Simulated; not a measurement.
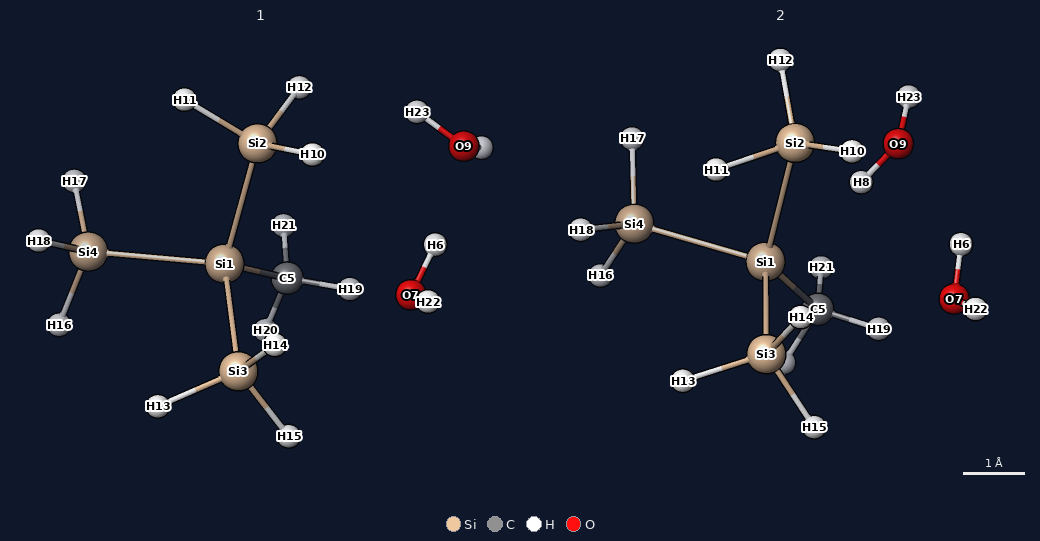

Two geometries of CH16O2Si4 (started from a transition state, displaced along its imaginary mode), drawn at one scale. One is the start of a relaxation, the other its converged end. The picture is a ball-and-stick view, seen at a tilt.

The calculation used RKS PBE0-D4/def2-TZVP. (force threshold 0.005 eV/Å; at most 200 steps)

**Which one is relaxed?**

Structure 1 is the relaxed one. Over 35 accepted moves (38 points after the start) the energy falls by 178.2 kJ/mol. The largest force component goes from 3.9 to 0.0023 eV/Å. The line search rejected the trial steps at points 10, 18, 20 of the run, counted from 0. H8 moves most after the best rigid fit: 2.51 Å. Largest moves by element: H 2.51 Å, O 1.42 Å, Si 0.66 Å, C 0.57 Å. Some distances before and after: Si1–H8 2.064 → 4.775 Å, Si2–H8 1.918 → 4.248 Å, Si2–O9 2.083 → 3.610 Å, Si1–Si2 2.495 → 2.343 Å. Bond angles that change, for instance: Si1–Si2–H11 78.3° → 112.0°, Si2–Si1–C5 134.2° → 111.5°, H8–O9–H23 122.4° → 105.8°. Among other motions, groups turn about Si1–Si4 by about 25°.

Run time: the PBE0-D4/def2-TZVP run behind this (23 atoms in its input) took 94 s on one NVIDIA H100 GPU, with 4 threads of AMD EPYC 7R13. The command was `dft run in.yaml --threads 4 --pin off --events-out ev --progress --plain --max-ram 66560MiB --backend cuda --devices 0, --max-vram 37GiB`. The host and GPU were shared with other jobs. The program was a development build.
